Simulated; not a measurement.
# HfZrSe4: what a guessed cell relaxes into, part 2 of 3

The task: take a trial cell of HfZrSe4 to zero force and stress.

DFT PBE, scalar-relativistic, plane waves, PAW.

## (3) A loose first relaxation

input.yaml

```yaml
crystal:
  lattice:
    - [0.0, 4.14816161, 4.14816161]
    - [4.14816161, 0.0, 4.14816161]
    - [4.14816161, 4.14816161, 0.0]
  atoms:
    - { symbol: Zr, position: [0.75, 0.75, 0.75] }
    - { symbol: Hf, position: [0.25, 0.25, 0.25] }
    - { symbol: Se, position: [0.10213737, 0.10213737, 0.10213737] }
    - { symbol: Se, position: [0.10213737, 0.10213737, 0.69358789] }
    - { symbol: Se, position: [0.10213737, 0.69358789, 0.10213737] }
    - { symbol: Se, position: [0.69358789, 0.10213737, 0.10213737] }
basis:
  ecutwfc: 420
kpoints:
  mp_grid: { grid: [4, 4, 4] }
hamiltonian:
  xc: pbe
scf:
  occupations: { method: gaussian, width: 0.1 }
  lower_state_search: "off"
output:
  forces: true
  stress: true
  eigenvalues: true
relax:
  adjacent_minimum: "off"
  f_tol: 0.04
  max_steps: 70
  cell: { stress_tol: 0.4 }
```

Started as:

```sh
dft run input.yaml --threads 1 --pin off --max-ram 2560MiB --backend cpu --events-out ev --progress --plain --runs-dir out
```

The program printed:

```text
Warning: RAYON_NUM_THREADS=1 ignored (pool sized by the plan → 1); use --threads N
Engine: dft, x86_64-unknown-linux-gnu
Pseudopotentials: kind: paw
Pseudopotential: Zr, paw, valence charge 12, recommended cutoff 420 eV (normal), Zr.paw
Pseudopotential: Hf, paw, valence charge 26, recommended cutoff 420 eV (normal), Hf.paw
Pseudopotential: Se, paw, valence charge 16, recommended cutoff 420 eV (normal), Se.paw
Functional definition: PBE
  parameter kappa = 0.804
  parameter beta = 0.06672455060314922
  exchange = pbe_x(kappa = kappa, mu = beta*pi^2/3)
  correlation = pbe_c(beta = beta)
Crystal: 6 atoms, lattice volume = 142.757 Å³
Basis set: ecut = 420 eV, 2741 PW (Γ), exchange–correlation on 80×80×80 points (8 copies of the dense FFT grid, shifted against one another)
Bands: 62, of which v1, the nominal top of the filled ones, is band 51 counted from 1 (50 counted from 0)
Symmetry: 24 space group operations
Space group: F-43m (ITA 216), of the structure as read, at distance tolerance 5.2e-5 Å
k-points: 8 of 64 (time reversal used)
Non-local potential: Zr, projectors of the file, l = 0: 3, l = 1: 2, l = 2: 2, l = 3: 2
Non-local potential: Hf, projectors of the file, l = 0: 3, l = 1: 2, l = 2: 2, l = 3: 3
Non-local potential: Se, projectors of the file, l = 0: 2, l = 1: 2, l = 2: 3, l = 3: 1
PAW form: soft (Blöchl's): semilocal exchange-correlation on the pseudo side does not see the compensation charge
PAW one-centre angular grid: Zr, 590 points (default); XC on 64 Gauss nodes
PAW one-centre angular grid: Hf, 590 points (default); XC on 64 Gauss nodes
PAW one-centre angular grid: Se, 590 points (default); XC on 64 Gauss nodes
Initial density: superposition of atomic densities (neutral atoms: chi_scale 0, normalization atom), corrected by the library's trained network
Initial wavefunctions: pseudopotential atomic-orbital guess
Functional: x = pbe(κ = 0.804, μ = 0.2195149727645171), c = pbe(β = 0.06672455060314922)
SCF iter   1: F=—  HF=-41769.362972 eV  |F-HF|=—  |Δ(HF+E_count)|=         —  Δρ=1.12e-2  dr2=2.73e-1  ethr=1.77e-3  ⟨swp⟩=5.5  Hψ=1727  notcnv=0
preconditioner: auto → LDOS  [metal: Δε(μ)=0.057 eV  Ē_g=10.084 eV  σ=0.100 eV  W_gap=0.30  n_scr=50 (ndim 8)  ℏωp=21.1 eV  f_vac=0.144  D(μ)=12.80/eV (n_scr^D=168)  β→1.0]
SCF iter   2: F=—  HF=-41769.339992 eV  |F-HF|=—  |Δ(HF+E_count)|=   2.30e-2  Δρ=3.62e-3  dr2=1.68e-2  ethr=2.68e-4  ⟨swp⟩=2.0  Hψ=743  notcnv=0  defer=34
SCF iter   3: F=—  HF=-41769.341750 eV  |F-HF|=—  |Δ(HF+E_count)|=   1.76e-3  Δρ=1.91e-3  dr2=6.49e-3  ethr=1.65e-5  ⟨swp⟩=2.0  Hψ=914  notcnv=0  defer=34
SCF iter   4: F=—  HF=-41769.337370 eV  |F-HF|=—  |Δ(HF+E_count)|=   4.38e-3  Δρ=7.48e-4  dr2=2.33e-3  ethr=6.36e-6  ⟨swp⟩=2.1  Hψ=866  notcnv=0  defer=34
SCF iter   5: F=—  HF=-41769.337201 eV  |F-HF|=—  |Δ(HF+E_count)|=   1.68e-4  Δρ=4.76e-4  dr2=8.37e-4  ethr=2.29e-6  ⟨swp⟩=2.0  Hψ=529  notcnv=0  defer=34
SCF iter   6: F=—  HF=-41769.337183 eV  |F-HF|=—  |Δ(HF+E_count)|=   1.88e-5  Δρ=1.83e-4  dr2=1.52e-4  ethr=8.20e-7  ⟨swp⟩=2.0  Hψ=530  notcnv=0  defer=34
SCF iter   7: F=—  HF=-41769.337168 eV  |F-HF|=—  |Δ(HF+E_count)|=   1.45e-5  Δρ=5.26e-5  dr2=7.02e-6  ethr=1.49e-7  ⟨swp⟩=2.0  Hψ=591  notcnv=0  defer=34
SCF iter   8: F=—  HF=-41769.337160 eV  |F-HF|=—  |Δ(HF+E_count)|=   7.79e-6  Δρ=3.07e-5  dr2=2.56e-6  ethr=6.88e-9  ⟨swp⟩=2.0  Hψ=854  notcnv=0  defer=34
SCF iter   9: F=—  HF=-41769.337160 eV  |F-HF|=—  |Δ(HF+E_count)|=   3.33e-7  Δρ=8.36e-6  dr2=1.15e-7  ethr=2.51e-9  ⟨swp⟩=2.0  Hψ=870  notcnv=0  defer=34
SCF iter  10: F=-41769.337160 eV  HF=-41769.337160 eV  |F-HF|=1.38e-9  |Δ(HF+E_count)|=   3.39e-8  Δρ=2.02e-6  dr2=5.43e-9  ethr=9.80e-11  ⟨swp⟩=9.9  Hψ=2211  notcnv=0
SCF 1 converged in 10 iterations: F = -41769.337160 eV  dr2 = 5.43e-9
relax step   1: F+E_penalty+E_count = -41769.33715990 eV  Δ(F+E_penalty+E_count) = +0.000e0 eV  max|allowed force component| = 1.050e0 eV/Å  Δτ_max = 0.0000 Å  P = +44.150 GPa  Ω = 142.757 Å³  (10 SCF iters, dr2 threshold 1.00e-7 eV, accepted)
Crystal: 6 atoms, lattice volume = 164.644 Å³
Basis set: ecut = 420 eV, 3215 PW (Γ), exchange–correlation on 80×80×80 points (8 copies of the dense FFT grid, shifted against one another)
Initial density: handed on by an earlier stage of this run
Initial wavefunctions: those handed on with the density
iter 1 solved again at ethr=2.94e-3 eV; its pass at ethr=3.10e-3 eV (dr2=3.00e0 eV) is discarded
SCF iter   1: F=—  HF=-41774.485870 eV  |F-HF|=—  |Δ(HF+E_count)|=         —  Δρ=2.30e-2  dr2=3.00e0  ethr=2.94e-3  ⟨swp⟩=1.0  Hψ=2646  notcnv=0
preconditioner: auto → LDOS  [insulator: Δε(μ)=0.114 eV  Ē_g=9.401 eV  σ=0.100 eV  W_gap=0.54  n_scr=58 (ndim 8)  ℏωp=19.6 eV  f_vac=0.183  D(μ)=9.53/eV (n_scr^D=112)  ε∞_Penn≈5.4  β→1.0]
SCF iter   2: F=—  HF=-41773.917303 eV  |F-HF|=—  |Δ(HF+E_count)|=   5.69e-1  Δρ=1.37e-2  dr2=8.10e-1  ethr=2.94e-3  ⟨swp⟩=3.8  Hψ=845  notcnv=0  defer=4
SCF iter   3: F=—  HF=-41773.825949 eV  |F-HF|=—  |Δ(HF+E_count)|=   9.14e-2  Δρ=3.77e-3  dr2=5.11e-2  ethr=7.94e-4  ⟨swp⟩=3.0  Hψ=732  notcnv=0  defer=33
SCF iter   4: F=—  HF=-41773.824510 eV  |F-HF|=—  |Δ(HF+E_count)|=   1.44e-3  Δρ=2.34e-3  dr2=2.74e-2  ethr=5.01e-5  ⟨swp⟩=2.0  Hψ=704  notcnv=0  defer=33
SCF iter   5: F=—  HF=-41773.822722 eV  |F-HF|=—  |Δ(HF+E_count)|=   1.79e-3  Δρ=1.21e-3  dr2=7.32e-3  ethr=2.69e-5  ⟨swp⟩=2.0  Hψ=708  notcnv=0  defer=33
SCF iter   6: F=—  HF=-41773.822012 eV  |F-HF|=—  |Δ(HF+E_count)|=   7.10e-4  Δρ=5.03e-4  dr2=3.55e-4  ethr=7.17e-6  ⟨swp⟩=2.0  Hψ=846  notcnv=0  defer=33
SCF iter   7: F=—  HF=-41773.822008 eV  |F-HF|=—  |Δ(HF+E_count)|=   3.19e-6  Δρ=1.17e-4  dr2=2.66e-5  ethr=3.49e-7  ⟨swp⟩=2.0  Hψ=894  notcnv=0  defer=33
SCF iter   8: F=—  HF=-41773.822024 eV  |F-HF|=—  |Δ(HF+E_count)|=   1.52e-5  Δρ=3.05e-5  dr2=3.66e-6  ethr=2.61e-8  ⟨swp⟩=2.1  Hψ=877  notcnv=0  defer=33
SCF iter   9: F=-41773.822026 eV  HF=-41773.822026 eV  |F-HF|=1.88e-7  |Δ(HF+E_count)|=   1.95e-6  Δρ=9.80e-6  dr2=3.59e-7  ethr=5.88e-10  ⟨swp⟩=11.6  Hψ=2736  notcnv=0
SCF 2 converged in 9 iterations: F = -41773.822026 eV  dr2 = 3.59e-7
relax step   2: F+E_penalty+E_count = -41773.82202571 eV  Δ(F+E_penalty+E_count) = -4.485e0 eV  max|allowed force component| = 7.928e-1 eV/Å  Δτ_max = 0.0321 Å  P = +23.345 GPa  Ω = 164.644 Å³  energy of the carried Pulay correction = -6.400e-3 eV  (9 SCF iters, dr2 threshold 6.00e-7 eV, accepted)
Crystal: 6 atoms, lattice volume = 188.681 Å³
Basis set: ecut = 420 eV, 3695 PW (Γ), exchange–correlation on 80×80×80 points (8 copies of the dense FFT grid, shifted against one another)
SCF iter   1: F=—  HF=-41777.125165 eV  |F-HF|=—  |Δ(HF+E_count)|=         —  Δρ=2.78e-2  dr2=5.21e0  ethr=3.10e-3  ⟨swp⟩=6.5  Hψ=2045  notcnv=0
preconditioner: auto → LDOS  [insulator: Δε(μ)=0.100 eV  Ē_g=9.021 eV  σ=0.100 eV  W_gap=0.51  n_scr=58 (ndim 8)  ℏωp=18.3 eV  f_vac=0.204  D(μ)=7.14/eV (n_scr^D=58)  ε∞_Penn≈5.1  β→1.0]
SCF iter   2: F=—  HF=-41778.138720 eV  |F-HF|=—  |Δ(HF+E_count)|=    1.01e0  Δρ=3.63e-2  dr2=1.03e1  ethr=3.10e-3  ⟨swp⟩=4.8  Hψ=1286  notcnv=0  defer=32
SCF iter   3: F=—  HF=-41776.732472 eV  |F-HF|=—  |Δ(HF+E_count)|=    1.41e0  Δρ=1.58e-2  dr2=1.82e0  ethr=3.10e-3  ⟨swp⟩=3.1  Hψ=696  notcnv=0  defer=33
SCF iter   4: F=—  HF=-41776.432053 eV  |F-HF|=—  |Δ(HF+E_count)|=   3.00e-1  Δρ=4.07e-3  dr2=1.02e-1  ethr=1.79e-3  ⟨swp⟩=3.1  Hψ=712  notcnv=0  defer=34
SCF iter   5: F=—  HF=-41776.418821 eV  |F-HF|=—  |Δ(HF+E_count)|=   1.32e-2  Δρ=2.13e-3  dr2=2.31e-2  ethr=1.00e-4  ⟨swp⟩=2.0  Hψ=820  notcnv=0  defer=34
SCF iter   6: F=—  HF=-41776.418266 eV  |F-HF|=—  |Δ(HF+E_count)|=   5.55e-4  Δρ=5.95e-4  dr2=1.03e-3  ethr=2.27e-5  ⟨swp⟩=2.0  Hψ=527  notcnv=0  defer=34
SCF iter   7: F=—  HF=-41776.418620 eV  |F-HF|=—  |Δ(HF+E_count)|=   3.55e-4  Δρ=2.39e-4  dr2=1.53e-4  ethr=1.01e-6  ⟨swp⟩=2.0  Hψ=699  notcnv=0  defer=34
SCF iter   8: F=—  HF=-41776.418749 eV  |F-HF|=—  |Δ(HF+E_count)|=   1.29e-4  Δρ=1.27e-4  dr2=5.50e-5  ethr=1.50e-7  ⟨swp⟩=2.8  Hψ=929  notcnv=0  defer=34
SCF iter   9: F=—  HF=-41776.418741 eV  |F-HF|=—  |Δ(HF+E_count)|=   8.67e-6  Δρ=5.06e-5  dr2=7.25e-6  ethr=5.39e-8  ⟨swp⟩=2.0  Hψ=870  notcnv=0  defer=34
SCF iter  10: F=—  HF=-41776.418740 eV  |F-HF|=—  |Δ(HF+E_count)|=   2.80e-7  Δρ=2.13e-5  dr2=1.31e-6  ethr=7.11e-9  ⟨swp⟩=2.0  Hψ=874  notcnv=0  defer=34
SCF iter  11: F=-41776.418740 eV  HF=-41776.418740 eV  |F-HF|=1.14e-7  |Δ(HF+E_count)|=   1.29e-7  Δρ=8.22e-6  dr2=1.90e-7  ethr=5.88e-10  ⟨swp⟩=11.0  Hψ=2337  notcnv=0
SCF 3 converged in 11 iterations: F = -41776.418740 eV  dr2 = 1.90e-7
relax step   3: F+E_penalty+E_count = -41776.41874038 eV  Δ(F+E_penalty+E_count) = -2.597e0 eV  max|allowed force component| = 2.092e-3 eV/Å  Δτ_max = 0.0383 Å  P = +11.243 GPa  Ω = 188.681 Å³  energy of the carried Pulay correction = -1.246e-2 eV  (11 SCF iters, dr2 threshold 6.00e-7 eV, accepted)
[... 14 lines left out ...]
relax step   4: F+E_penalty+E_count = -41777.53803044 eV  Δ(F+E_penalty+E_count) = -1.119e0 eV  max|allowed force component| = 1.713e-1 eV/Å  Δτ_max = 0.0149 Å  P = +3.002 GPa  Ω = 214.951 Å³  energy of the carried Pulay correction = -1.818e-2 eV  (10 SCF iters, dr2 threshold 6.00e-7 eV, accepted)
[... 14 lines left out ...]
relax step   5: F+E_penalty+E_count = -41777.67867110 eV  Δ(F+E_penalty+E_count) = -1.406e-1 eV  max|allowed force component| = 1.142e-1 eV/Å  Δτ_max = 0.0153 Å  P = +0.324 GPa  Ω = 227.345 Å³  energy of the carried Pulay correction = -2.060e-2 eV  (9 SCF iters, dr2 threshold 6.00e-7 eV, accepted)
[... 11 lines left out ...]
relax step   6: F+E_penalty+E_count = -41777.68465247 eV  Δ(F+E_penalty+E_count) = -5.981e-3 eV  max|allowed force component| = 3.713e-2 eV/Å  Δτ_max = 0.0071 Å  P = -0.028 GPa  Ω = 229.637 Å³  energy of the carried Pulay correction = -2.103e-2 eV  (7 SCF iters, dr2 threshold 6.00e-7 eV, accepted)
[... 14 lines left out ...]
relax step   7: F+E_penalty+E_count = -41777.83890697 eV  Δ(F+E_penalty+E_count) = -1.543e-1 eV  max|allowed force component| = 4.560e-2 eV/Å  Δτ_max = 0.0000 Å  P = +1.194 GPa  Ω = 229.637 Å³  stress off target by 1.19e0 GPa  SCF on the basis re-selected at this cell (its energy is not comparable with the rows above)  (9 SCF iters)
[... 15 lines left out ...]
relax step   8: F+E_penalty+E_count = -41777.87205463 eV  Δ(F+E_penalty+E_count) = -3.315e-2 eV  max|allowed force component| = 5.321e-3 eV/Å  Δτ_max = 0.0101 Å  P = +0.382 GPa  Ω = 236.166 Å³  energy of the carried Pulay correction = -5.141e-4 eV  (9 SCF iters, dr2 threshold 6.00e-7 eV, accepted)
iter 1 solved again at ethr=5.02e-7 eV; its pass at ethr=3.10e-3 eV (dr2=5.12e-4 eV) is discarded
SCF iter   1: F=—  HF=-41777.851911 eV  |F-HF|=—  |Δ(HF+E_count)|=         —  Δρ=4.46e-4  dr2=4.42e-5  ethr=5.02e-7  ⟨swp⟩=3.0  Hψ=2762  notcnv=0
preconditioner: auto → LDOS  [metal: Δε(μ)=0.036 eV  Ē_g=8.462 eV  σ=0.100 eV  W_gap=0.20  n_scr=58 (ndim 8)  ℏωp=16.4 eV  f_vac=0.233  D(μ)=11.66/eV (n_scr^D=112)  β→1.0]
SCF iter   2: F=—  HF=-41777.872657 eV  |F-HF|=—  |Δ(HF+E_count)|=   2.07e-2  Δρ=5.50e-5  dr2=3.43e-5  ethr=4.33e-8  ⟨swp⟩=3.8  Hψ=845  notcnv=0
SCF iter   3: F=—  HF=-41777.872426 eV  |F-HF|=—  |Δ(HF+E_count)|=   2.31e-4  Δρ=3.74e-5  dr2=3.49e-6  ethr=3.36e-8  ⟨swp⟩=2.0  Hψ=625  notcnv=0
SCF iter   4: F=—  HF=-41777.872558 eV  |F-HF|=—  |Δ(HF+E_count)|=   1.32e-4  Δρ=1.81e-5  dr2=1.51e-6  ethr=3.43e-9  ⟨swp⟩=2.4  Hψ=913  notcnv=0
SCF iter   5: F=—  HF=-41777.872571 eV  |F-HF|=—  |Δ(HF+E_count)|=   1.33e-5  Δρ=8.18e-6  dr2=5.44e-7  ethr=1.48e-9  ⟨swp⟩=2.0  Hψ=906  notcnv=0
SCF iter   6: F=—  HF=-41777.872571 eV  |F-HF|=—  |Δ(HF+E_count)|=   1.71e-7  Δρ=1.78e-6  dr2=2.16e-8  ethr=5.34e-10  ⟨swp⟩=2.0  Hψ=897  notcnv=0
SCF iter   7: F=-41777.872571 eV  HF=-41777.872571 eV  |F-HF|=3.07e-8  |Δ(HF+E_count)|=   8.42e-9  Δρ=6.70e-7  dr2=1.25e-9  ethr=3.76e-12  ⟨swp⟩=3.0  Hψ=1671  notcnv=0
SCF 9 converged in 7 iterations: F = -41777.872571 eV  dr2 = 1.25e-9
relax step   9: F+E_penalty+E_count = -41777.87257102 eV  Δ(F+E_penalty+E_count) = -5.164e-4 eV  max|allowed force component| = 5.305e-3 eV/Å  Δτ_max = 0.0000 Å  P = +0.381 GPa  Ω = 236.166 Å³  stress off target by 3.81e-1 GPa  SCF on the basis re-selected at this cell (its energy is not comparable with the rows above)  (7 SCF iters)
basis re-selected at this cell: Δ(F+E_penalty+E_count) = -5.164e-4 eV, ΔP = -0.001 GPa vs the last step (what re-selecting the basis moved, of the pressure what is left beyond the Pulay correction that the steps carried, after the strain that the cell walked since its last selection, with what the two solves' SCF thresholds leave and, on support functions, any second-order correction that the steps lacked; it is no measure of the basis error at this ecutwfc). This SCF's stress stands 3.81e-1 GPa from its target on what of the cell is left free (relax.cell.stress_tol is 4.00e-1 GPa) and its largest allowed force component is 5.30e-3 eV/Å (relax.f_tol is 4.00e-2 eV/Å): within both
SCF converged after 7 iterations
Free energy (F): -41777.872571 eV
Harris-Foulkes:  -41777.872571 eV  (|F-HF|=3.07e-8)
Internal energy: -41777.814211 eV  (E = F + TS)
E sigma→0 (E₀):  -41777.843391 eV
Entropy (-TS):   -0.058360 eV (-9.727 meV/atom)
Fermi energy:    5.031701 eV
--- Per-component energies (eV) ---
  E_band       = -2251.625001
  E_kinetic    = 1222.183768
  E_local      = -23364.321030  (includes V_loc(G=0)·N_el)
  E_nonlocal   = -3542.423410
  E_hartree    = 11028.630986
  E_xc         = -871.175793
  E_vxc        = -839.570481  (∫ρ·V_xc dr)
  E_paw        = -17528.241949  (= ΣΔE_a)
  E_vpaw       = 2215.246257  (= ΣTr[D̂ρ^β])
  E_aug_tail   = -0.002292  (compensation charges beyond the density's cutoff)
  E_ewald      = -8722.464491
  E_smearing   = -0.058360  (= −TS)
  E_closure    = 0.000000  (closes the sum)
  Σ components = -41777.872571   (vs F -41777.872571, Δ=0.00e0)
--- Forces (eV/Å), atoms counted from 1 ---
  atom   1  Zr     0.00000000     0.00000000    -0.00000000
  atom   2  Hf    -0.00000000    -0.00000000     0.00000000
  atom   3  Se     0.00530473     0.00530473     0.00530473
  atom   4  Se    -0.00530473    -0.00530473     0.00530473
  atom   5  Se    -0.00530473     0.00530473    -0.00530473
  atom   6  Se     0.00530473    -0.00530473    -0.00530473
  max |Σ_I F_I| component: 1.09e-16 eV/Å
--- Stress (GPa, compression-positive) ---
        0.380650       0.000000       0.000000
        0.000000       0.380650       0.000000
        0.000000       0.000000       0.380650
  P = ⅓ Tr σ = 0.3806 GPa (3.806 kbar)
--- Band table (eV; the first three rows and the last of 8) ---
  k-point 0: bands = ["-56.2949", "-46.1494", "-42.0548", "-42.0548", "-42.0548", "-42.0543", "-42.0543", "-42.0528", "-42.0528", "-42.0528", "-41.9994", "-41.9994", "-41.9994", "-41.9993", "-41.9993", "-41.9916", "-41.9916", "-41.9916", "-41.9914", "-41.9861", "-41.9861", "-41.9861", "-25.0791", "-25.0791", "-25.0791", "-24.0827", "-24.0827", "-24.0827", "-8.4272", "-6.6691", "-6.6691", "-6.6691", "-6.2397", "-6.2397", "-6.2397", "-6.2220", "-6.1860", "-6.1860", "-6.1860", "-0.2122", "1.8446", "1.8446", "1.8446", "2.1828", "2.1828", "4.2691", "4.2691", "4.2691", "4.7981", "5.2414", "5.2414", "5.2414", "5.4229", "5.4229", "5.4229", "5.4359", "5.4359", "8.0647", "8.0647", "8.4282", "8.4282", "8.4282"]
  k-point 1: bands = ["-56.2949", "-46.1494", "-42.0548", "-42.0548", "-42.0548", "-42.0543", "-42.0543", "-42.0529", "-42.0529", "-42.0528", "-41.9994", "-41.9994", "-41.9994", "-41.9993", "-41.9993", "-41.9923", "-41.9917", "-41.9917", "-41.9916", "-41.9862", "-41.9862", "-41.9853", "-25.0791", "-25.0791", "-25.0791", "-24.0828", "-24.0827", "-24.0827", "-8.3447", "-6.8306", "-6.6692", "-6.6692", "-6.2398", "-6.2398", "-6.2397", "-6.2359", "-6.1870", "-6.1870", "-6.1572", "0.0887", "1.6563", "1.8597", "1.8597", "2.3628", "2.3628", "3.9310", "4.1463", "4.1463", "4.7878", "4.7878", "5.0560", "5.3782", "5.3782", "5.4304", "5.4777", "5.4777", "5.4950", "8.1338", "8.2994", "8.2994", "8.8705", "8.8705"]
  k-point 2: bands = ["-56.2949", "-46.1494", "-42.0548", "-42.0548", "-42.0548", "-42.0543", "-42.0543", "-42.0529", "-42.0529", "-42.0528", "-41.9994", "-41.9994", "-41.9992", "-41.9991", "-41.9991", "-41.9931", "-41.9918", "-41.9918", "-41.9916", "-41.9862", "-41.9862", "-41.9846", "-25.0792", "-25.0791", "-25.0791", "-24.0828", "-24.0828", "-24.0828", "-8.2456", "-7.0007", "-6.6693", "-6.6693", "-6.2404", "-6.2399", "-6.2399", "-6.2397", "-6.1880", "-6.1880", "-6.1430", "0.4532", "1.4652", "1.8638", "1.8638", "2.6631", "2.6631", "3.6268", "3.7690", "3.7690", "4.5999", "4.5999", "5.0221", "5.3969", "5.3969", "5.4077", "5.4077", "5.4379", "5.9734", "8.0332", "8.3728", "8.4353", "8.4353", "9.6332"]
  k-point 7: bands = ["-56.2949", "-46.1494", "-42.0548", "-42.0548", "-42.0548", "-42.0543", "-42.0543", "-42.0529", "-42.0529", "-42.0529", "-41.9993", "-41.9993", "-41.9992", "-41.9991", "-41.9991", "-41.9936", "-41.9918", "-41.9918", "-41.9917", "-41.9863", "-41.9863", "-41.9841", "-25.0792", "-25.0791", "-25.0791", "-24.0828", "-24.0828", "-24.0828", "-8.1658", "-7.1215", "-6.6713", "-6.6696", "-6.2417", "-6.2399", "-6.2399", "-6.2399", "-6.1906", "-6.1901", "-6.1347", "0.8113", "1.4321", "1.6212", "1.9325", "2.6949", "2.9035", "3.3904", "3.5825", "4.2738", "4.2938", "4.4449", "4.7678", "5.1325", "5.1614", "5.3828", "5.4036", "5.5151", "6.3037", "8.2104", "8.4749", "8.6849", "8.8459", "9.2449"]
--- Relaxed structure (7 steps of the walk, 7 accepted, 2 SCFs on fresh bases) ---
  F+E_penalty+E_count = -41777.87257102 eV   max|allowed force component| = 5.305e-3 eV/Å   (the final SCF, on the basis selected at the relaxed cell)
  cell:  # Å, volume = 236.1665 Å³
    - [9.277753126314117e-34, 4.906021020530392, 4.9060210205303925]
    - [4.906021020530392, 1.565761352556892e-33, 4.9060210205303925]
    - [4.906021020530392, 4.906021020530392, 2.4574515609363533e-33]
  atoms:
    - { symbol: Zr, position: [0.7499999999999999, 0.7499999999999999, 0.7500000000000001] }
    - { symbol: Hf, position: [0.24999999999999997, 0.24999999999999997, 0.25] }
    - { symbol: Se, position: [0.10586325001433643, 0.10586325001433643, 0.10586325001433645] }
    - { symbol: Se, position: [0.10586325001433643, 0.10586325001433643, 0.6824102499569907] }
    - { symbol: Se, position: [0.10586325001433644, 0.6824102499569906, 0.10586325001433644] }
    - { symbol: Se, position: [0.6824102499569906, 0.10586325001433644, 0.10586325001433644] }
```

It took 2.8 min on 1 thread of Intel Xeon at 2.50GHz (Skylake/Cascade Lake), shared host; peak memory 0.55 GiB.

The steps of the relaxation:

```
step  E - E(step 1) (eV/cell)  largest force component (eV/Å)  pressure (GPa)  volume (Å³)
   1                   0.0000                          1.0500           44.15       142.76
   2                  -4.4849                          0.7928           23.35       164.64
   3                  -7.0816                          0.0021           11.24       188.68
   4                  -8.2009                          0.1713            3.00       214.95
   5                  -8.3415                          0.1142            0.32       227.35
   6                  -8.3475                          0.0371           -0.03       229.64
   7                  -8.5017                          0.0456            1.19       229.64
   8                  -8.5349                          0.0053            0.38       236.17
   9                  -8.5354                          0.0053            0.38       236.17
```

Step 1 is the start. Steps 7, 9 each repeat the geometry before them on a plane-wave basis chosen anew, so the energy can jump there without any move.

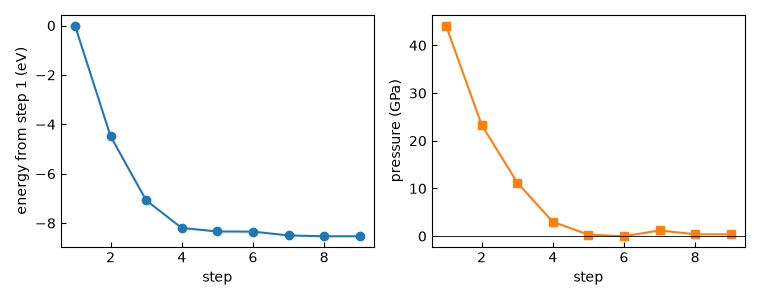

Energy and pressure along the relaxation.

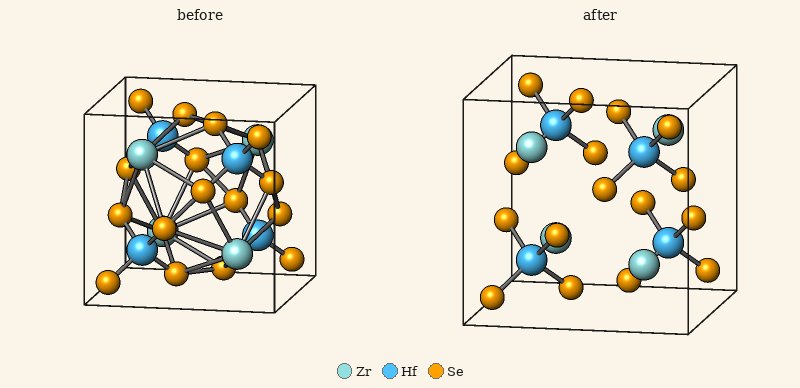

Before and after, at one scale.

Lengths and angles in the start's conventional setting:

|  | before | after | change |
| --- | --- | --- | --- |
| a (Å) | 8.296 | 9.812 | +18.3 % |
| b (Å) | 8.296 | 9.812 | +18.3 % |
| c (Å) | 8.296 | 9.812 | +18.3 % |
| volume (Å³/atom) | 23.79 | 39.36 | +65.4 % |
| shortest distance (Å) | 2.125 | 2.450 | +15.3 % |
| space group (0.01 Å) | F-43m | F-43m | same |

The run keeps the 24 symmetry operations of the start, so it could not have lowered the symmetry.

(Continued in part 3 of 3.)
